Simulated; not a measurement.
# O on Pb(100): the work function

The potential energy of an electron, averaged over planes parallel to the surface, for a clean slab of Pb(100) and one with O on its upper face (PBEsol). Zero is each slab's Fermi level.

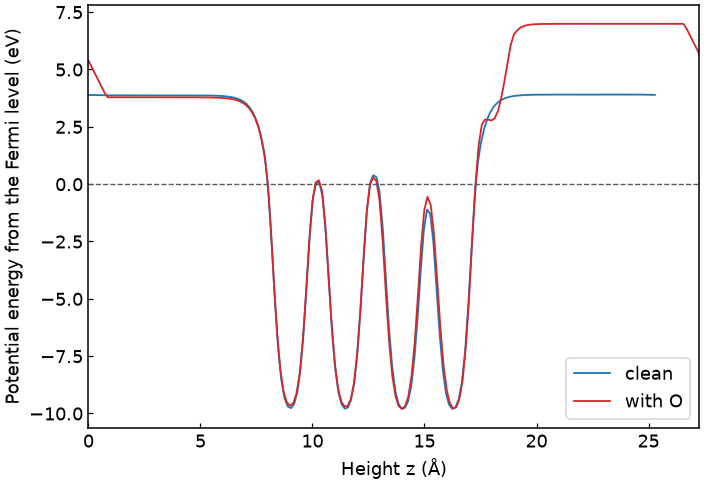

There is one O atom to 24.5 Å² of surface. O raises the work function of the covered face from 3.90 to 6.99 eV; the bare lower face of the same slab stays at 3.79 eV. A rise means that the layer carries a dipole with its negative end outwards, of 0.42 e Å for each adsorbate. The slopes at the cell's edges are the counter-step of the dipole correction.

Unless a measurement is named, the values are calculated.

Wall times of the underlying runs (PBEsol, cutoff 420 eV), all on 4 threads of Arm Neoverse V2, shared host:

| run | formula | atoms | k-mesh | wall time |
| --- | --- | --- | --- | --- |
| relaxation of atoms | Pb | 4 | 9×9×1 | 7.6 s |
| relaxation of atoms and DOS | Pb8O | 18 | 5×5×1 | 2.4 min |
